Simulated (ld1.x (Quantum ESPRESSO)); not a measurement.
# A PAW potential for tantalum, from input to tests

Task: generate the file, and judge it by its errors in other configurations, its logarithmic derivatives, its ghosts and its cutoff.

Program: ld1.x (Quantum ESPRESSO) 7.5. Reference atom: PBEsol, scalar-relativistic, spherical and spin-unpolarised. All values are calculated.

### Step 1. Settings

The settings as typed:

```json
{"element": "tantalum (Ta, Z = 73)", "type": "PAW", "frozen core": "[Kr] 4d10", "valence charge": "27", "reference configuration": "4f14 5s2 5p6 5d3 6s2 6p0", "partial waves": "5s (bound): rcut 1.40, rcutus 1.50 bohr; 6s (bound): rcut 1.40, rcutus 1.50 bohr; 5p (bound): rcut 1.90, rcutus 2.00 bohr; 6p (bound, empty): rcut 1.90, rcutus 2.00 bohr; 5d (bound): rcut 1.50, rcutus 2.05 bohr; 5d channel at 1.6 Ry: rcut 1.50, rcutus 2.05 bohr; 4f (bound): rcut 0.55, rcutus 0.65 bohr; 4f channel at 0.1 Ry: rcut 0.55, rcutus 0.65 bohr", "local potential": "all-electron potential smoothed inside 0.60 bohr (lloc = -1)", "core correction": "not asked for", "augmentation charge": "BESSEL, radius 0.60 bohr"}
```

An earlier all-electron run gives the scale for the radii.

All-electron outer shells of the reference configuration (PBEsol, scalar-relativistic, ld1.x):

```tsv
shell	level (eV)	outermost node (bohr)	outermost maximum (bohr)
4p	-400.54	0.24	0.45
4d	-222.03	0.22	0.46
5s	-73.03	0.54	0.98
5p	-39.42	0.58	1.13
4f	-24.73	–	0.44
6s	-5.47	1.32	2.78
5d	-3.62	0.65	1.58
6p	-1.36	1.59	3.85
```

### Step 2. Generating the potential

Contents of Ta.in:

```
 &input
   title='Ta', zed=73., rel=1, dft='PBESOL', iswitch=3,
   config='[Xe] 4f14 5d3 6s2 6p0',
   nld=4, rlderiv=2.25, eminld=-7.0, emaxld=5.0, deld=0.02
 /
 &inputp
   pseudotype=3, lpaw=.true., tm=.true., lloc=-1, rcloc=0.60,
   nlcc=.false.,
   which_augfun='BESSEL', rmatch_augfun=0.60,
   file_pseudopw='Ta.UPF', file_wfcaegen='ae.wfc', file_wfcncgen='nc.wfc', file_beta='beta', file_chi='chi', file_wfcusgen='us.wfc'
 /
8
5S  1  0   2.00   0.00  1.40  1.50  0.0
6S  2  0   2.00   0.00  1.40  1.50  0.0
5P  2  1   6.00   0.00  1.90  2.00  0.0
6P  3  1   0.00   0.00  1.90  2.00  0.0
5D  3  2   3.00   0.00  1.50  2.05  0.0
5D  3  2   0.00   1.60  1.50  2.05  0.0
4F  4  3  14.00   0.00  0.55  0.65  0.0
4F  4  3   0.00   0.10  0.55  0.65  0.0
 &test
   configts(1)='4f14 5s2 5p6 5d3 6s2 6p0'
 /
```

Command:

```
$ ld1.x < Ta.in > Ta.out
```

What the program wrote to Ta.out (without the banner and most projector matrices):

```text
     Program LD1 v.7.5
     --------------------------- All-electron run ----------------------------

     Ta
     scalar relativistic calculation

     atomic number is 73.00
     dft =PBESOL   lsd =0 sic =0 latt =0  beta=0.20 tr2=1.0E-14
     Exchange-correlation= PBESOL
                           (   1   4  10   8   0   0   0)
     mesh =1273 r(mesh) = 100.43799 a.u. xmin = -7.00 dx = 0.01250
     1 Ry =  13.60569312 eV, c = 137.03599908

     n l     nl                  e(Ry)          e(Ha)          e(eV)
     1 0     1S 1( 2.00)     -4949.9060     -2474.9530    -67346.9022
     2 0     2S 1( 2.00)      -850.4644      -425.2322    -11571.1576
     2 1     2P 1( 6.00)      -745.3335      -372.6668    -10140.7795
     3 0     3S 1( 2.00)      -194.8098       -97.4049     -2650.5225
     3 1     3P 1( 6.00)      -163.5473       -81.7736     -2225.1743
     4 0     4S 1( 2.00)       -39.6947       -19.8473      -540.0737
     4 1     4P 1( 6.00)       -29.4395       -14.7198      -400.5451
     3 2     3D 1(10.00)      -127.0683       -63.5341     -1728.8520
     5 0     5S 1( 2.00)        -5.3677        -2.6838       -73.0312
     5 1     5P 1( 6.00)        -2.8970        -1.4485       -39.4161
     4 2     4D 1(10.00)       -16.3190        -8.1595      -222.0311
     4 3     4F 1(14.00)        -1.8177        -0.9089       -24.7315
     5 2     5D 1( 3.00)        -0.2661        -0.1330        -3.6203
     6 0     6S 1( 2.00)        -0.4021        -0.2010        -5.4704
     6 1     6P 1( 0.00)        -0.1002        -0.0501        -1.3636

     final scf error:  3.1E-15 reached in  27 iterations

     Etot =  -31199.822142 Ry,  -15599.911071 Ha, -424495.205550 eV

     Ekin =   34283.214922 Ry,   17141.607461 Ha,  466446.901496 eV
     Encl =  -77070.086581 Ry,  -38535.043290 Ha,-1048591.946979 eV
     Eh   =   12207.920250 Ry,    6103.960125 Ha,  166097.216589 eV
     Exc  =    -620.870733 Ry,    -310.435366 Ha,   -8447.376656 eV

     normalization and overlap integrals

     s(1S/1S) =  1.000000  <r> =   0.0187  <r2> =    0.0005  r(max) =   0.0116
     s(2S/2S) =  1.000000  <r> =   0.0790  <r2> =    0.0074  r(max) =   0.0670
     s(2P/2P) =  1.000000  <r> =   0.0706  <r2> =    0.0061  r(max) =   0.0549
     s(3S/3S) =  1.000000  <r> =   0.2049  <r2> =    0.0480  r(max) =   0.1891
     s(3P/3P) =  1.000000  <r> =   0.2049  <r2> =    0.0487  r(max) =   0.1868
     s(4S/4S) =  1.000000  <r> =   0.4588  <r2> =    0.2377  r(max) =   0.4315
     s(4P/4P) =  1.000000  <r> =   0.4878  <r2> =    0.2708  r(max) =   0.4480
     s(3D/3D) =  1.000000  <r> =   0.1857  <r2> =    0.0404  r(max) =   0.1510
     s(5S/5S) =  1.000000  <r> =   1.0998  <r2> =    1.3606  r(max) =   0.9847
     s(5P/5P) =  1.000000  <r> =   1.2941  <r2> =    1.9033  r(max) =   1.1298
     s(4D/4D) =  1.000000  <r> =   0.5232  <r2> =    0.3175  r(max) =   0.4593
     s(4F/4F) =  1.000000  <r> =   0.6395  <r2> =    0.5212  r(max) =   0.4424
     s(5D/5D) =  1.000000  <r> =   2.2525  <r2> =    6.2789  r(max) =   1.5833
     s(6S/6S) =  1.000000  <r> =   3.2856  <r2> =   12.3168  r(max) =   2.7789
     s(6P/6P) =  1.000000  <r> =   4.9024  <r2> =   28.2110  r(max) =   3.8460

     ------------------------ End of All-electron run ------------------------

     --------------------- Generating PAW atomic setup --------------------

      Generating local potential from pseudized AE potential:
      Matching radius rcloc =   0.6000

      Local pseudo, rcloc= 0.597 Estimated cut-off energy=    68.98 Ry

      Computing core charge for PAW:

       r > 0.33 : true rho core
       r < 0.33 : rho core = a sin(br)/r    a= 134.24  b=   5.68

      Integrated core pseudo-charge :  22.86
      Wfc-us  5S rcutus= 1.506  Estimated cut-off energy=    23.28 Ry
      Wfc-us  6S rcutus= 1.506  Estimated cut-off energy=    43.42 Ry
      Wfc-us  5P rcutus= 1.983  Estimated cut-off energy=    21.62 Ry
      Wfc-us  6P rcutus= 1.983  Estimated cut-off energy=    39.58 Ry
      Wfc-us  5D rcutus= 2.033  Estimated cut-off energy=    27.45 Ry
      Wfc-us  5D rcutus= 2.033  Estimated cut-off energy=    38.11 Ry
      Wfc-us  4F rcutus= 0.644  Estimated cut-off energy=   375.83 Ry
      Wfc-us  4F rcutus= 0.644  Estimated cut-off energy=   383.57 Ry

     Required augmentation: BESSEL   radius:    0.600000
     Suggested rho cutoff for augmentation: 422.74 Ry

     Estimated PAW energy =-1219.303173 Ryd

     The PAW screened D coefficients
    47.25149    15.91449     0.00000     0.00000     0.00000     0.00000
     0.00000     0.00000
    15.91449     5.42024     0.00000     0.00000     0.00000     0.00000
     0.00000     0.00000
     0.00000     0.00000     4.34765     2.82799     0.00000     0.00000
     0.00000     0.00000
     0.00000     0.00000     2.82799     1.43823     0.00000     0.00000
     0.00000     0.00000
     0.00000     0.00000     0.00000     0.00000     0.54085     0.60065
     0.00000     0.00000
     0.00000     0.00000     0.00000     0.00000     0.60065     0.65983
     0.00000     0.00000
     0.00000     0.00000     0.00000     0.00000     0.00000     0.00000
    -5.40026    -3.47055
     0.00000     0.00000     0.00000     0.00000     0.00000     0.00000
    -3.47055    -2.22180

     The PAW descreened D coefficients (US)
   -55.76339   -16.50229     0.00000     0.00000     0.00000     0.00000
     0.00000     0.00000
   -16.50229    -5.07851     0.00000     0.00000     0.00000     0.00000
     0.00000     0.00000
     0.00000     0.00000     8.81696   -11.56643     0.00000     0.00000
     0.00000     0.00000
     0.00000     0.00000   -11.56643    -7.70206     0.00000     0.00000
     0.00000     0.00000
     0.00000     0.00000     0.00000     0.00000     2.59496     2.40124
     0.00000     0.00000
     0.00000     0.00000     0.00000     0.00000     2.40124     2.09562
     0.00000     0.00000
     0.00000     0.00000     0.00000     0.00000     0.00000     0.00000
    15.42208    10.63784
     0.00000     0.00000     0.00000     0.00000     0.00000     0.00000
    10.63784     7.34292

     ------------------- End of pseudopotential generation -------------------

     [... the all-electron block is printed once more ...]


     Computing logarithmic derivative in   2.26101
     Computing logarithmic derivative in   2.26101
     Computing the partial wave expansion
     R is outside the sphere for l=    0 j= 0.00
     R is outside the sphere for l=    0 j= 0.00
     R is outside the sphere for l=    1 j= 0.00
     R is outside the sphere for l=    1 j= 0.00
     R is outside the sphere for l=    2 j= 0.00
     R is outside the sphere for l=    2 j= 0.00
     R is outside the sphere for l=    3 j= 0.00
     R is outside the sphere for l=    3 j= 0.00

     ---------------------- Testing the pseudopotential ----------------------

     Ta
     scalar relativistic calculation

     atomic number is 73.00   valence charge is 27.00
     dft = SLA  PW   PSX  PSC   lsd =0 sic =0 latt =0  beta=0.20 tr2=1.0E-14
     mesh =1273 r(mesh) = 100.43799 xmin = -7.00 dx = 0.01250

     n l     nl             e AE (Ry)        e PS (Ry)    De AE-PS (Ry)
     4 3     4F   1(14.00)       -1.81773       -1.81734       -0.00039
     1 0     5S   1( 2.00)       -5.36769       -5.36765       -0.00004
     2 1     5P   1( 6.00)       -2.89703       -2.89700       -0.00003
     3 2     5D   1( 3.00)       -0.26609       -0.26608       -0.00001
     2 0     6S   1( 2.00)       -0.40207       -0.40205       -0.00001
     3 1     6P   1( 0.00)       -0.10022       -0.10022       -0.00000

     eps = 6.5E-15  iter = 41

     Etot =  -31199.822142 Ry,  -15599.911071 Ha, -424495.205550 eV
     Etotps = -1219.299157 Ry,    -609.649579 Ha,  -16589.410159 eV

     Ekin =    1179.302105 Ry,     589.651053 Ha,   16045.222543 eV
     Encl =   -2415.674340 Ry,   -1207.837170 Ha,  -32866.923749 eV
     Ehrt =     637.944200 Ry,     318.972100 Ha,    8679.673012 eV
     Ecxc =    -620.871123 Ry,    -310.435561 Ha,   -8447.381965 eV

     ---------------------- End of pseudopotential test ----------------------
```

It took 6.5 s on 1 thread of Intel Xeon Platinum 8259CL at 2.50GHz, shared host. This counts the later configuration tests of the new file too.

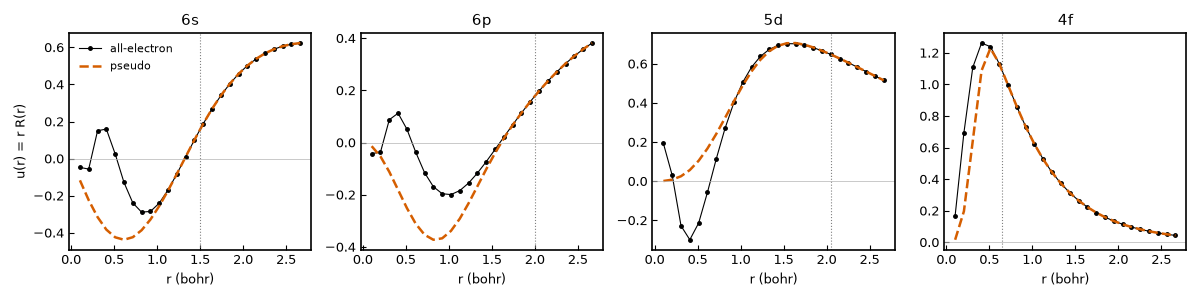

Bound waves of the atom and their pseudo partners (6s, 6p, 5d, 4f), with the matching radii dotted. The curves join 26 sampled radii, too few to resolve the innermost nodes.

### Step 3. Transferability test

Contents of Ta.test.in:

```
 &input
   title='Ta', zed=73., rel=1, dft='PBESOL', iswitch=2,
   config='[Xe] 4f14 5d3 6s2 6p0'
 /
 &test
   file_pseudo='Ta.UPF', nconf=8,
   configts(1)='4f14 5s2 5p6 5d3 6s2 6p0',
   configts(2)='4f14 5s2 5p6 5d3 6s1 6p0',
   configts(3)='4f14 5s2 5p6 5d3 6s0 6p0',
   configts(4)='4f14 5s2 5p6 5d2 6s0 6p0',
   configts(5)='4f14 5s2 5p6 5d3 6s1.5 6p0',
   configts(6)='4f14 5s2 5p6 5d4 6s1 6p0',
   configts(7)='4f14 5s2 5p6 5d3 6s0 6p1',
   configts(8)='4f14 5s1 5p6 5d3 6s2 6p0'
 /
```

Command:

```
$ ld1.x < Ta.test.in > Ta.test.out
```

Ta.test.out, the pseudopotential blocks:

```text
     ---------------------- Testing the pseudopotential ----------------------

     Ta
     scalar relativistic calculation

     atomic number is 73.00   valence charge is 27.00
     dft =SLA  PW   PSX  PSC   lsd =0 sic =0 latt =0  beta=0.20 tr2=1.0E-14
     mesh =1273 r(mesh) = 100.43799 xmin = -7.00 dx = 0.01250

     n l     nl             e AE (Ry)        e PS (Ry)    De AE-PS (Ry)
     4 3     4F   1(14.00)       -1.81773       -1.81734       -0.00039
     1 0     5S   1( 2.00)       -5.36769       -5.36765       -0.00004
     2 1     5P   1( 6.00)       -2.89703       -2.89700       -0.00003
     3 2     5D   1( 3.00)       -0.26609       -0.26608       -0.00001
     2 0     6S   1( 2.00)       -0.40207       -0.40205       -0.00001
     3 1     6P   1( 0.00)       -0.10022       -0.10022       -0.00000

     eps = 5.8E-15  iter = 36

     Etot =  -31199.822142 Ry,  -15599.911071 Ha, -424495.205550 eV
     Etotps = -1219.299156 Ry,    -609.649578 Ha,  -16589.410143 eV

     Ekin =    1179.302110 Ry,     589.651055 Ha,   16045.222603 eV
     Encl =   -2415.674343 Ry,   -1207.837172 Ha,  -32866.923801 eV
     Ehrt =     637.944200 Ry,     318.972100 Ha,    8679.673021 eV
     Ecxc =    -620.871123 Ry,    -310.435561 Ha,   -8447.381966 eV

     ---------------------- End of pseudopotential test ----------------------

     ---------------------- Testing the pseudopotential ----------------------

     Ta
     [...]
     n l     nl             e AE (Ry)        e PS (Ry)    De AE-PS (Ry)
     4 3     4F   1(14.00)       -2.34870       -2.34537       -0.00333
     1 0     5S   1( 2.00)       -5.89872       -5.89782       -0.00089
     2 1     5P   1( 6.00)       -3.42933       -3.42759       -0.00174
     3 2     5D   1( 3.00)       -0.77413       -0.77378       -0.00034
     2 0     6S   1( 1.00)       -0.85692       -0.85697        0.00005
     3 1     6P   1( 0.00)       -0.48399       -0.48446        0.00047

     eps = 4.3E-15  iter = 56

     Etot =  -31199.197040 Ry,  -15599.598520 Ha, -424486.700614 eV
     Etotps = -1218.673843 Ry,    -609.336921 Ha,  -16580.902320 eV
     dEtot_ae =       0.625101 Ry
     dEtot_ps =       0.625313 Ry,   Delta E=      -0.000212 Ry

     [...]
     ---------------------- End of pseudopotential test ----------------------

     ---------------------- Testing the pseudopotential ----------------------

     Ta
     [...]
     n l     nl             e AE (Ry)        e PS (Ry)    De AE-PS (Ry)
     4 3     4F   1(14.00)       -2.96178       -2.95646       -0.00532  !
     1 0     5S   1( 2.00)       -6.51098       -6.50910       -0.00188
     2 1     5P   1( 6.00)       -4.04066       -4.03748       -0.00318
     3 2     5D   1( 3.00)       -1.34681       -1.34602       -0.00079
     2 0     6S   1( 0.00)       -1.35026       -1.35024       -0.00001
     3 1     6P   1( 0.00)       -0.91157       -0.91242        0.00085

     eps = 3.0E-15  iter = 55

     Etot =  -31198.096292 Ry,  -15599.048146 Ha, -424471.724177 eV
     Etotps = -1217.572652 Ry,    -608.786326 Ha,  -16565.919861 eV
     dEtot_ae =       1.725849 Ry
     dEtot_ps =       1.726504 Ry,   Delta E=      -0.000655 Ry

     [...]
     ---------------------- End of pseudopotential test ----------------------

     ---------------------- Testing the pseudopotential ----------------------

     Ta
     [...]
     n l     nl             e AE (Ry)        e PS (Ry)    De AE-PS (Ry)
     4 3     4F   1(14.00)       -3.88824       -3.90487        0.01663  !
     1 0     5S   1( 2.00)       -7.42917       -7.43241        0.00324
     2 1     5P   1( 6.00)       -4.93767       -4.94589        0.00821  !
     3 2     5D   1( 2.00)       -2.14097       -2.14406        0.00309
     2 0     6S   1( 0.00)       -1.98689       -1.98717        0.00028
     3 1     6P   1( 0.00)       -1.46220       -1.45636       -0.00583  !

     eps = 6.4E-15  iter = 31

     Etot =  -31196.360954 Ry,  -15598.180477 Ha, -424448.113692 eV
     Etotps = -1215.835618 Ry,    -607.917809 Ha,  -16542.286312 eV
     dEtot_ae =       3.461188 Ry
     dEtot_ps =       3.463538 Ry,   Delta E=      -0.002350 Ry

     [...]
     ---------------------- End of pseudopotential test ----------------------

     ---------------------- Testing the pseudopotential ----------------------

     Ta
     [...]
     n l     nl             e AE (Ry)        e PS (Ry)    De AE-PS (Ry)
     4 3     4F   1(14.00)       -2.07161       -2.06966       -0.00195
     1 0     5S   1( 2.00)       -5.62171       -5.62126       -0.00045
     2 1     5P   1( 6.00)       -3.15191       -3.15101       -0.00091
     3 2     5D   1( 3.00)       -0.51066       -0.51050       -0.00016
     2 0     6S   1( 1.50)       -0.62324       -0.62327        0.00003
     3 1     6P   1( 0.00)       -0.28457       -0.28479        0.00022

     eps = 2.4E-15  iter = 18

     Etot =  -31199.566513 Ry,  -15599.783256 Ha, -424491.727540 eV
     Etotps = -1219.043448 Ry,    -609.521724 Ha,  -16585.931055 eV
     dEtot_ae =       0.255629 Ry
     dEtot_ps =       0.255708 Ry,   Delta E=      -0.000079 Ry

     [...]
     ---------------------- End of pseudopotential test ----------------------

     ---------------------- Testing the pseudopotential ----------------------

     Ta
     [...]
     n l     nl             e AE (Ry)        e PS (Ry)    De AE-PS (Ry)
     4 3     4F   1(14.00)       -1.69275       -1.68364       -0.00910  !
     1 0     5S   1( 2.00)       -5.24335       -5.24198       -0.00137
     2 1     5P   1( 6.00)       -2.78179       -2.77736       -0.00444
     3 2     5D   1( 4.00)       -0.19584       -0.19555       -0.00029
     2 0     6S   1( 1.00)       -0.36671       -0.36723        0.00051
     3 1     6P   1( 0.00)       -0.08686       -0.08783        0.00097

     eps = 8.7E-15  iter = 72

     Etot =  -31199.668077 Ry,  -15599.834039 Ha, -424493.109396 eV
     Etotps = -1219.144592 Ry,    -609.572296 Ha,  -16587.307187 eV
     dEtot_ae =       0.154064 Ry
     dEtot_ps =       0.154564 Ry,   Delta E=      -0.000500 Ry

     [...]
     ---------------------- End of pseudopotential test ----------------------

     ---------------------- Testing the pseudopotential ----------------------

     Ta
     [...]
     n l     nl             e AE (Ry)        e PS (Ry)    De AE-PS (Ry)
     4 3     4F   1(14.00)       -2.45671       -2.47144        0.01472  !
     1 0     5S   1( 2.00)       -6.00695       -6.01039        0.00344
     2 1     5P   1( 6.00)       -3.53634       -3.54456        0.00822  !
     3 2     5D   1( 3.00)       -0.86245       -0.86506        0.00261
     2 0     6S   1( 0.00)       -0.92065       -0.92124        0.00059
     3 1     6P   1( 1.00)       -0.53987       -0.53835       -0.00152

     eps = 8.6E-15  iter = 27

     Etot =  -31198.820183 Ry,  -15599.410091 Ha, -424481.573205 eV
     Etotps = -1218.295429 Ry,    -609.147715 Ha,  -16575.753742 eV
     dEtot_ae =       1.001959 Ry
     dEtot_ps =       1.003727 Ry,   Delta E=      -0.001768 Ry

     [...]
     ---------------------- End of pseudopotential test ----------------------

     ---------------------- Testing the pseudopotential ----------------------

     Ta
     [...]
     n l     nl             e AE (Ry)        e PS (Ry)    De AE-PS (Ry)
     4 3     4F   1(14.00)       -2.84955       -2.87240        0.02285  !
     1 0     5S   1( 1.00)       -6.32193       -6.32445        0.00253
     2 1     5P   1( 6.00)       -3.79839       -3.80759        0.00919  !
     3 2     5D   1( 3.00)       -0.99410       -0.99729        0.00319
     2 0     6S   1( 2.00)       -0.95512       -0.95470       -0.00042
     3 1     6P   1( 0.00)       -0.53879       -0.53393       -0.00486

     eps = 8.7E-15  iter = 25

     Etot =  -31193.997412 Ry,  -15596.998706 Ha, -424415.956071 eV
     Etotps = -1213.467872 Ry,    -606.733936 Ha,  -16510.071479 eV
     dEtot_ae =       5.824729 Ry
     dEtot_ps =       5.831284 Ry,   Delta E=      -0.006555 Ry

     [...]
     ---------------------- End of pseudopotential test ----------------------
```

Excitation and ionisation energies from 4f14 5s2 5p6 5d3 6s2 6p0, with the error of the potential.

```tsv
valence configuration	charge	ΔE all-electron (eV)	error AE − PS (meV)
4f14 5s2 5p6 5d3 6s1 6p0	+1	8.505	-2.9
4f14 5s2 5p6 5d3 6s0 6p0	+2	23.481	-8.9
4f14 5s2 5p6 5d2 6s0 6p0	+3	47.092	-32
4f14 5s2 5p6 5d3 6s1.5 6p0	+0.5	3.478	-1.1
4f14 5s2 5p6 5d4 6s1 6p0	0	2.096	-6.8
4f14 5s2 5p6 5d3 6s0 6p1	+1	13.632	-24
4f14 5s1 5p6 5d3 6s2 6p0	+1	79.249	-89
```

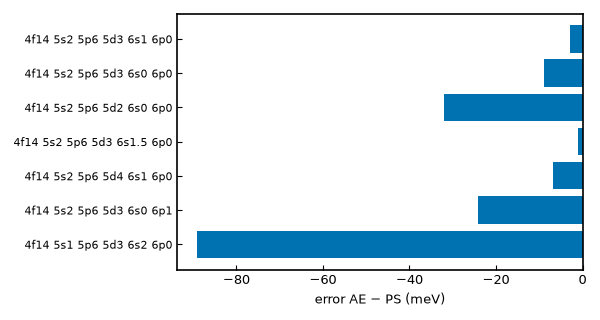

Error of the potential in each test configuration.

### Step 4. Scattering by logarithmic derivatives

Taken from the files of the generation run. The phase is arctan(r·u′/u) with u = r·R, unwrapped, with energies in Ry. A pole is an energy at which the radial function vanishes at the test radius. The pseudo phase is shifted by a multiple of π to meet the all-electron one at the reference energy. Levels narrower than the energy grid can be missing from the poles. Left out: s, p, d, where the overlap operator is not positive , so their phases aren't trusted. The last column is the largest difference on the grid between −1 and +1 Ry.

| channel | radius (bohr) | reference (Ry) | poles AE | poles PS | window around the reference with phases within 0.05 rad (Ry) | largest difference near zero (rad) |
| --- | --- | --- | --- | --- | --- | --- |
| f | 2.26 | -1.82 | -1.79 | -1.79 | the whole range | 0.000 |

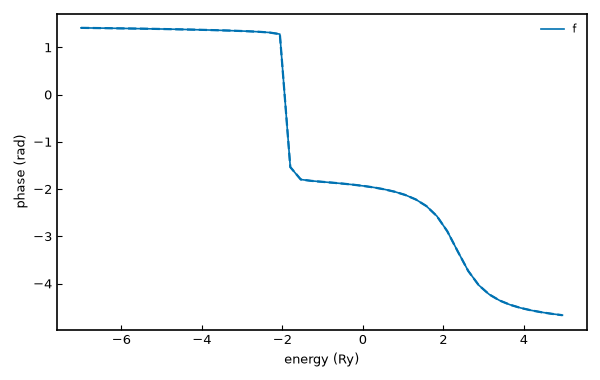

Phases by channel: all-electron solid, pseudo dashed.

### Step 5. Plane-wave convergence, by spherical Bessel functions

A separate test, outside the generator: the pseudo-atom's Hamiltonian at the reference potential is diagonalised in spherical Bessel functions j_l(qr) that vanish at 20 bohr, with q² up to the cutoff.

No cutoffs are read. The overlap operator is not positive in s, p, d (lowest eigenvalue -11.630), so the test is not defined there. The ghost test is not conclusive.

### Step 6. What came out

| quantity | value |
| --- | --- |
| cutoffs | not determined |
| bound ghosts | not determined |
| largest test error (AE − PS) | -89 meV, for 4f14 5s1 5p6 5d3 6s2 6p0 |
| largest phase difference near zero energy, channels read | 0.000 rad |
| lowest eigenvalue of the overlap (Bessel basis) | -11.630 (d) |

**Reading.** The overlap operator is not positive definite in s, p, d, so a plane-wave run would break down once the basis is large enough. By total energies transferability is fair: the largest error is 89 meV on 79.2 eV, for 4f14 5s1 5p6 5d3 6s2 6p0. That test lies far up in energy; among those under 40 eV, nearer to bonding, the largest error is 24 meV. No cutoffs are read. Ghosts could not be judged. Near zero energy the phases of the channels with partial waves that could be evaluated agree within 0.001 rad. These are tests on the free atom; a crystal test is still owed.
